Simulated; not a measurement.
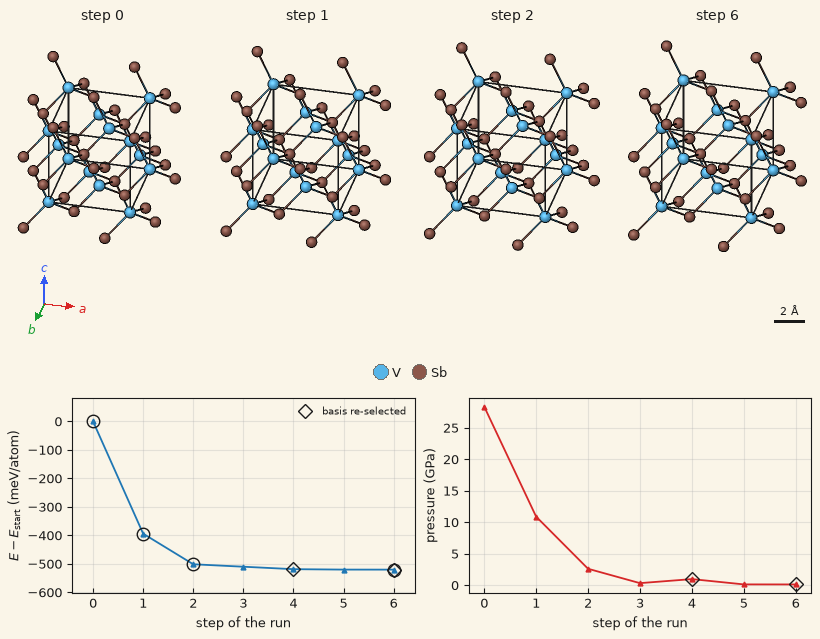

Frames of a relaxation of a crystal of VSb (built on the zinc blende_216 type) (coarse preliminary run), marked on the history of the run. The picture is a ball-and-stick view of the conventional cell (4 times the calculation's cell), seen from a free direction. Lengths and directions refer to the drawn axes.

Case: zinc blende type (F-43m, No. 216).

Level of theory: DFT PBE, scalar-relativistic, plane waves, PAW.

Input file:
```yaml
crystal:
  lattice:
    - [0.0, 2.7999065003, 2.7999065003]
    - [2.7999065003, 0.0, 2.7999065003]
    - [2.7999065003, 2.7999065003, 0.0]
  atoms:
    - { symbol: V, position: [0.0, 0.0, 0.0], spin: 1.86 }
    - { symbol: Sb, position: [0.75, 0.75, 0.75] }
basis:
  ecutwfc: 420
kpoints:
  mp_grid: { grid: [6, 6, 6] }
hamiltonian:
  xc: pbe
scf:
  occupations: { method: gaussian, width: 0.1 }
  lower_state_search: "off"
output:
  forces: true
  stress: true
  eigenvalues: true
  populations: true
magnetization:
  spin_polarized: true
relax:
  adjacent_minimum: "off"
  f_tol: 0.04
  max_steps: 70
  cell: { stress_tol: 0.4 }
```

Command:
```bash
dft run input.yaml --threads 1 --pin off --max-ram 2560MiB --backend cpu --events-out ev --progress --plain --runs-dir out
```

> Describe the path.

No atom moves by more than 0.005 Å relative to the cell. Cell: a = b = c 5.600 → 6.174 Å (+10.3 %). Volume +34.0 %. Among the contacts that change: V1–Sb2 2.425 → 2.674 Å. The space group stays F-43m (No. 216). Over 4 accepted moves (6 points after the start) the energy falls by 520 meV per atom. All forces vanish by symmetry, so only the cell relaxes. Pressure: 28.37 GPa at the start and 0.14 GPa at the end. The SCF was repeated twice at an unchanged geometry on a basis and grid sized afresh for the cell, which shifted the energy by 8.6 meV per atom at most. The run took 17 s on 1 thread of AMD EPYC 7B13 (Zen 3), on a shared host, peak memory 0.41 GiB. From step 0 to 1: volume +15.3 %, energy −394 meV per atom. From step 1 to 2: volume +10.6 %, energy −107 meV per atom. From step 2 to 6: volume +5.1 %, energy −18.8 meV per atom.
